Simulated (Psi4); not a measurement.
# Run report: NH2O, field calculation

NH2O, multiplicity 2, computed with SCS(N)-MP2/pcseg-1, UHF, in an applied electric field (Psi4 1.11).

The geometry comes from this level: GFN2-xTB.

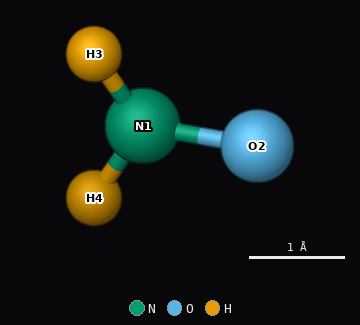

Fig. 1: The input geometry (ball-and-stick view, seen at a tilt; atoms are numbered from 1 in the order of the input). Bond lengths as drawn: H–N 1.02 Å and N–O 1.28 Å.

## Summary

```json
{"quantity": "outcome", "value": "converged"}
{"quantity": "total energy", "value": "−130.509355 hartree"}
{"quantity": "SCF energy", "value": "−130.354900 hartree"}
{"quantity": "MP2 energy", "value": "−130.689466 hartree"}
{"quantity": "correlation energy", "value": "−0.154455 hartree"}
{"quantity": "basis functions", "value": "38"}
{"quantity": "⟨S²⟩", "value": "0.763"}
{"quantity": "hardware", "value": "1 thread of Intel Xeon (Granite Rapids), 64 GiB of memory available, shared host"}
{"quantity": "wall time", "value": "1.5 s"}
{"quantity": "peak memory", "value": "0.19 GiB"}
```

## Input (job.py)
```python
import psi4

psi4.set_memory('1600 MB')
psi4.set_num_threads(1)
psi4.set_output_file('psi4.out', False)

with open('h2no.xyz') as f:
    atoms = ''.join(f.readlines()[2:])
m = psi4.geometry('0 2\n' + atoms + 'symmetry c1\nno_reorient\nno_com')

psi4.set_options(dict(reference='uhf', freeze_core=True, perturb_h=True, perturb_with='dipole', perturb_dipole=[-0.005, -0.0, -0.0]))

E = psi4.energy("scs(n)-mp2/pcseg-1", molecule=m)
print(f'total energy {E:.8f} hartree = {E * 27.211386:.5f} eV')
for k, v in sorted(psi4.core.scalar_variables().items()):
    print(f'{k:45s} {v:18.10f}')
```

## File h2no.xyz
```
4
H2NO
N     -0.015110     0.041110    -0.107550
O      0.804330     0.357230     0.819800
H     -0.968410     0.390510    -0.050090
H      0.179190    -0.788850    -0.662160
```

Command:
```bash
python job.py
```

## Log
```
Psi4 1.11 release

   => Loading Basis Set <=

    Name: PCSEG-1
    Role: ORBITAL
    Keyword: BASIS

         ---------------------------------------------------------
                                   SCF
                              UHF Reference
                        1 Threads,   1525 MiB Core
         ---------------------------------------------------------

  ==> Geometry <==

    Molecular point group: c1
    Full point group: C1

    Geometry (in Angstrom), charge = 0, multiplicity = 2:

       Center              X                  Y                   Z               Mass
    ------------   -----------------  -----------------  -----------------  -----------------
         N           -0.015110000000     0.041110000000    -0.107550000000    14.003074004430
         O            0.804330000000     0.357230000000     0.819800000000    15.994914619570
         H           -0.968410000000     0.390510000000    -0.050090000000     1.007825032230
         H            0.179190000000    -0.788850000000    -0.662160000000     1.007825032230

  Running in c1 symmetry.

  Rotational constants: A =     10.06223  B =      0.70307  C =      0.66347 [cm^-1]
  Rotational constants: A = 301658.15897  B =  21077.60823  C =  19890.27567 [MHz]
  Nuclear repulsion =   35.022392004569355

  Charge       = 0
  Multiplicity = 2
  Electrons    = 17
  Nalpha       = 9
  Nbeta        = 8

  ==> Algorithm <==

  SCF Algorithm Type is PK.
  DIIS enabled.
  MOM disabled.
  Fractional occupation disabled.
  Guess Type is SAD.
  Energy threshold   = 1.00e-08
  Density threshold  = 1.00e-08
  Integral threshold = 1.00e-12

  ==> Primary Basis <==

  Basis Set: PCSEG-1
    Blend: PCSEG-1
    Number of shells: 18
    Number of basis functions: 38
    Number of Cartesian functions: 40
    Spherical Harmonics?: true
    Max angular momentum: 2

  ==> Integral Setup <==

  Using in-core PK algorithm.
   Calculation information:
      Number of atoms:                   4
      Number of AO shells:              18
      Number of primitives:             36
      Number of atomic orbitals:        40
      Number of basis functions:        38

      Integral cutoff                 1.00e-12
      Number of threads:                 1

  Performing in-core PK
  Using 549822 doubles for integral storage.
  We computed 14703 shell quartets total.
  Whereas there are 14706 unique shell quartets.

  ==> DiskJK: Disk-Based J/K Matrices <==

    J tasked:                  Yes
    K tasked:                  Yes
    wK tasked:                  No
    Memory [MiB]:             1144
    Schwarz Cutoff:          1E-12

  Perturbing V by -0.005000 mu(x).
  Minimum eigenvalue in the overlap matrix is 1.7616526505E-02.
  Reciprocal condition number of the overlap matrix is 4.2774378584E-03.
    Using symmetric orthogonalization.

  ==> Pre-Iterations <==

  SCF Guess: Superposition of Atomic Densities via on-the-fly atomic UHF (no occupation information).

   -------------------------
    Irrep   Nso     Nmo
   -------------------------
     A         38      38
   -------------------------
    Total      38      38
   -------------------------

  ==> Iterations <==

                        Total Energy        Delta E     RMS |[F,P]|

   @UHF iter SAD:  -129.69339983201704   -1.29693e+02   0.00000e+00
   @UHF iter   1:  -130.28376236735585   -5.90363e-01   8.96187e-03 ADIIS/DIIS
   @UHF iter   2:  -130.33038663068072   -4.66243e-02   5.90264e-03 ADIIS/DIIS
   @UHF iter   3:  -130.34827432883162   -1.78877e-02   1.31120e-03 ADIIS/DIIS
   @UHF iter   4:  -130.35150543265581   -3.23110e-03   7.89325e-04 ADIIS/DIIS
   @UHF iter   5:  -130.35296557032302   -1.46014e-03   5.19351e-04 ADIIS/DIIS
   @UHF iter   6:  -130.35415124853427   -1.18568e-03   3.40471e-04 ADIIS/DIIS
   @UHF iter   7:  -130.35480686091756   -6.55612e-04   1.29684e-04 ADIIS/DIIS
   @UHF iter   8:  -130.35489214142854   -8.52805e-05   4.57056e-05 DIIS
   @UHF iter   9:  -130.35489939191015   -7.25048e-06   1.70510e-05 DIIS
   @UHF iter  10:  -130.35490015631129   -7.64401e-07   5.81977e-06 DIIS
   @UHF iter  11:  -130.35490024605508   -8.97438e-08   2.21964e-06 DIIS
   @UHF iter  12:  -130.35490025947266   -1.34176e-08   1.03845e-06 DIIS
   @UHF iter  13:  -130.35490026277520   -3.30255e-09   3.24164e-07 DIIS
   @UHF iter  14:  -130.35490026314770   -3.72495e-10   1.28775e-07 DIIS
   @UHF iter  15:  -130.35490026321037   -6.26699e-11   4.61741e-08 DIIS
   @UHF iter  16:  -130.35490026321929   -8.92442e-12   2.95110e-08 DIIS
   @UHF iter  17:  -130.35490026322489   -5.59908e-12   2.02993e-08 DIIS
   @UHF iter  18:  -130.35490026322793   -3.04112e-12   1.48608e-08 DIIS
   @UHF iter  19:  -130.35490026323021   -2.27374e-12   9.03832e-09 DIIS
  Energy and wave function converged.

  ==> Post-Iterations <==

   @Spin Contamination Metric:   1.270809599E-02
   @S^2 Expected:                7.500000000E-01
   @S^2 Observed:                7.627080960E-01
   @S   Expected:                5.000000000E-01
   @S   Observed:                5.000000000E-01

    Orbital Energies [Eh]
    ---------------------

    Alpha Occupied:

       1A    -20.590533     2A    -15.632844     3A     -1.477892
       4A     -1.076215     5A     -0.761383     6A     -0.695360
       7A     -0.671852     8A     -0.490752     9A     -0.413807

    Alpha Virtual:

      10A      0.145159    11A      0.199796    12A      0.389378
      13A      0.712604    14A      0.817120    15A      0.827094
      16A      0.850275    17A      1.010691    18A      1.059882
      19A      1.075243    20A      1.175440    21A      1.215904
      22A      1.675263    23A      1.840699    24A      1.848265
      25A      2.182777    26A      2.252055    27A      2.343085
      28A      2.387063    29A      2.449278    30A      2.486227
      31A      2.678412    32A      2.868901    33A      2.976504
      34A      3.153457    35A      3.203721    36A      3.483207
      37A      3.684332    38A      3.754742

    Beta Occupied:

       1A    -20.553076     2A    -15.619678     3A     -1.401196
       4A     -1.003880     5A     -0.749874     6A     -0.643834
       7A     -0.475665     8A     -0.455914

    Beta Virtual:

       9A      0.148240    10A      0.166211    11A      0.201976
      12A      0.412602    13A      0.723941    14A      0.822009
      15A      0.864466    16A      0.881885    17A      1.018243
      18A      1.078637    19A      1.189481    20A      1.225313
      21A      1.235928    22A      1.693154    23A      1.879987
      24A      1.883062    25A      2.182250    26A      2.265659
      27A      2.349337    28A      2.421096    29A      2.518374
      30A      2.548164    31A      2.712174    32A      2.893425
      33A      3.003092    34A      3.163577    35A      3.253337
      36A      3.507492    37A      3.691846    38A      3.761273

    Final Occupation by Irrep:
              A
    DOCC [     8 ]
    SOCC [     1 ]
    NA   [     9 ]
    NB   [     8 ]

  @UHF Final Energy:  -130.35490026323021

   => Energetics <=

    Nuclear Repulsion Energy =             35.0223920045693546
    One-Electron Energy =                -248.0408278456632729
    Two-Electron Energy =                  82.6635355778637120
    Total Energy =                       -130.3549002632302063

  UHF NO Occupations:
  HONO-2 :    7  A 1.9987036
  HONO-1 :    8  A 1.9958102
  HONO-0 :    9  A 1.0000000
  LUNO+0 :   10  A 0.0041898
  LUNO+1 :   11  A 0.0012964
  LUNO+2 :   12  A 0.0003820
  LUNO+3 :   13  A 0.0003248

Computation Completed

Properties will be evaluated at   0.000000,   0.000000,   0.000000 [a0]

Properties computed using the SCF density matrix

 Multipole Moments:

 ------------------------------------------------------------------------------------
     Multipole            Electronic (a.u.)      Nuclear  (a.u.)        Total (a.u.)
 ------------------------------------------------------------------------------------

 L = 1.  Multiply by 2.5417464519 to convert [e a0] to [Debye]
 Dipole X            :        -11.2235227           10.4684213           -0.7551014
 Dipole Y            :         -5.6357061            5.1915879           -0.4441182
 Dipole Z            :        -10.2713541            9.6249421           -0.6464120
 Magnitude           :                                                    1.0886999

 ------------------------------------------------------------------------------------

	total time  =          1 seconds =       0.02 minutes
 MINTS: Wrapper to libmints.

   Calculation information:
      Number of threads:                 1
      Number of atoms:                   4
      Number of AO shells:              18
      Number of SO shells:              18
      Number of primitives:             36
      Number of atomic orbitals:        40
      Number of basis functions:        38

      Number of irreps:                  1
      Integral cutoff                 1.00e-12
      Number of functions per irrep: [  38 ]

 OEINTS: Overlap, kinetic, potential, dipole, and quadrupole integrals
         stored in file 35.

      Computing two-electron integrals...done
      Computed 265149 non-zero two-electron integrals.
        Stored in file 33.

  Module OCC Options:
  ----------------------------------------------------------------------------
  ACTIVE                        => (empty)
  BASIS_RELATIVISTIC            => (empty)
  BENCH                         => (empty)
  CACHELEVEL                    => (empty)
  CCL_ENERGY                    => (empty)
  CC_MAXITER                    => (empty)
  CC_TYPE                       => (empty)
  CEPA_OS_SCALE                 => (empty)
  CEPA_SOS_SCALE                => (empty)
  CEPA_SS_SCALE                 => (empty)
  CEPA_TYPE                     => (empty)
  CI_TYPE                       => (empty)
  CUBEPROP_BASIS_FUNCTIONS      => (empty)
  CUBEPROP_FILEPATH             => (empty)
  CUBEPROP_ISOCONTOUR_THRESHOLD => (empty)
  CUBEPROP_ORBITALS             => (empty)
  CUBEPROP_TASKS                => (empty)
  CUBIC_BASIS_TOLERANCE         => (empty)
  CUBIC_BLOCK_MAX_POINTS        => (empty)
  CUBIC_GRID_OVERAGE            => (empty)
  CUBIC_GRID_SPACING            => (empty)
  CUTOFF                        => (empty)
  DDX                           => (empty)
  DEBUG                         => (empty)
  DERTYPE                       => (empty)
  DF_BASIS_CC                   => (empty)
  DIE_IF_NOT_CONVERGED          => (empty)
  DIIS_MAX_VECS                 => (empty)
  DIIS_MIN_VECS                 => (empty)
  DKH_ORDER                     => (empty)
  DOCC                          => (empty)
  DO_DIIS                       => (empty)
  DO_LEVEL_SHIFT                => (empty)
  DO_SCS                        => (empty)
  DO_SOS                        => (empty)
  E3_SCALE                      => (empty)
  EA_POLES                      => (empty)
  EKT_EA                        => (empty)
  EKT_IP                        => (empty)
  EP_EA_POLES                   => (empty)
  EP_IP_POLES                   => (empty)
  EP_MAXITER                    => (empty)
  EXTERNAL_POTENTIAL_SYMMETRY   => (empty)
  E_CONVERGENCE                 => 1e-06           !
  FREEZE_CORE                   => 1               !
  FREEZE_CORE_POLICY            => (empty)
  FROZEN_DOCC                   => (empty)
  FROZEN_UOCC                   => (empty)
  INTEGRAL_PACKAGE              => (empty)
  IP_POLES                      => (empty)
  LEVEL_SHIFT                   => (empty)
  LITERAL_CFOUR                 => (empty)
  LS_THC_BASIS_TOLERANCE        => (empty)
  LS_THC_DF                     => (empty)
  LS_THC_PRUNING_SCHEME         => (empty)
  LS_THC_RADIAL_POINTS          => (empty)
  LS_THC_SPHERICAL_POINTS       => (empty)
  LS_THC_S_EPSILON              => (empty)
  LS_THC_WEIGHTS_TOLERANCE      => (empty)
  MAT_NUM_COLUMN_PRINT          => (empty)
  MAX_MOGRAD_CONVERGENCE        => (empty)
  MAX_RADIAL_MOMENT             => (empty)
  MBIS_D_CONVERGENCE            => (empty)
  MBIS_MAXITER                  => (empty)
  MBIS_PRUNING_SCHEME           => (empty)
  MBIS_RADIAL_POINTS            => (empty)
  MBIS_SPHERICAL_POINTS         => (empty)
  MOGRAD_DAMPING                => (empty)
  MOLDEN_WITH_VIRTUAL           => (empty)
  MO_MAXITER                    => (empty)
  MO_READ                       => (empty)
  MO_STEP_MAX                   => (empty)
  MO_WRITE                      => (empty)
  MP2_OS_SCALE                  => (empty)
  MP2_SOS_SCALE                 => (empty)
  MP2_SOS_SCALE2                => (empty)
  MP2_SS_SCALE                  => (empty)
  MP2_TYPE                      => (empty)
  MP_TYPE                       => (empty)
  NAT_ORBS                      => (empty)
  NUM_FROZEN_DOCC               => (empty)
  NUM_FROZEN_UOCC               => (empty)
  NUM_GPUS                      => (empty)
  OCC_ORBS_PRINT                => (empty)
  OEPROP                        => (empty)
  OPT_METHOD                    => (empty)
  ORBITAL_OPTIMIZER_PACKAGE     => (empty)
  ORB_OPT                       => FALSE           !
  ORB_RESP_SOLVER               => (empty)
  ORTH_TYPE                     => (empty)
  OS_SCALE                      => (empty)
  PARENT_SYMMETRY               => (empty)
  PCG_BETA_TYPE                 => (empty)
  PCG_CONVERGENCE               => (empty)
  PCG_MAXITER                   => (empty)
  PCM                           => (empty)
  PE                            => (empty)
  PRINT                         => (empty)
  PRINT_NOONS                   => (empty)
  PROPERTIES                    => (empty)
  PROPERTIES_ORIGIN             => (empty)
  PUREAM                        => (empty)
  QC_MODULE                     => (empty)
  RAS1                          => (empty)
  RAS2                          => (empty)
  RAS3                          => (empty)
  RAS4                          => (empty)
  RELATIVISTIC                  => (empty)
  RELAXED                       => (empty)
  REMP_A                        => (empty)
  RESTRICTED_DOCC               => (empty)
  RESTRICTED_UOCC               => (empty)
  RMS_MOGRAD_CONVERGENCE        => (empty)
  R_CONVERGENCE                 => (empty)
  SCF_TYPE                      => (empty)
  SCREENING                     => (empty)
  SCS_TYPE                      => (empty)
  SOCC                          => (empty)
  SOS_TYPE                      => (empty)
  SPIN_SCALE_TYPE               => SCSN            !
  SS_SCALE                      => (empty)
  SYMMETRIZE                    => (empty)
  TPDM_ABCD_TYPE                => (empty)
  WFN                           => (empty)
  WFN_TYPE                      => OMP2            !
  WRITER_FILE_LABEL             => (empty)
  ZORA_BASIS_TOLERANCE          => (empty)
  ZORA_NR_DEBUG                 => (empty)
  ZORA_PRUNING_SCHEME           => (empty)
  ZORA_RADIAL_POINTS            => (empty)
  ZORA_SPHERICAL_POINTS         => (empty)

 ==============================================================================
 ==============================================================================
 ==============================================================================

                             MP2

 ==============================================================================
 ==============================================================================
 ==============================================================================

	MO spaces per irreps...

	IRREP   FC   AOCC  BOCC  AVIR    BVIR  FV
	==========================================
	   A     2     7     6    29     30     0
	==========================================

	Computing MP2 energy using SCF MOs (Canonical MP2)...
	==============================================================================
	Nuclear Repulsion Energy (a.u.)    :    35.02239200456935
	SCF Energy (a.u.)                  :  -130.35490026323021
	REF Energy (a.u.)                  :  -130.35490026323021
	Alpha-Alpha Contribution (a.u.)    :    -0.04543474420578
	Alpha-Beta Contribution (a.u.)     :    -0.24680676816522
	Beta-Beta Contribution (a.u.)      :    -0.04232375357044
	Scaled_SS Correlation Energy (a.u.):    -0.02925283259207
	Scaled_OS Correlation Energy (a.u.):    -0.29616812179826
	SCS-MP2 Total Energy (a.u.)        :  -130.68032121762056
	SOS-MP2 Total Energy (a.u.)        :  -130.65106838502848
	SCSN-MP2 Total Energy (a.u.)       :  -130.50935521931635
	SCS-MP2-VDW Total Energy (a.u.)    :  -130.71469217536981
	SOS-PI-MP2 Total Energy (a.u.)     :  -130.70042973866151
	MP2 Correlation Energy (a.u.)      :    -0.33456526594143
	MP2 Total Energy (a.u.)            :  -130.68946552917163
	==============================================================================

	total time  =          0 seconds =       0.00 minutes
```
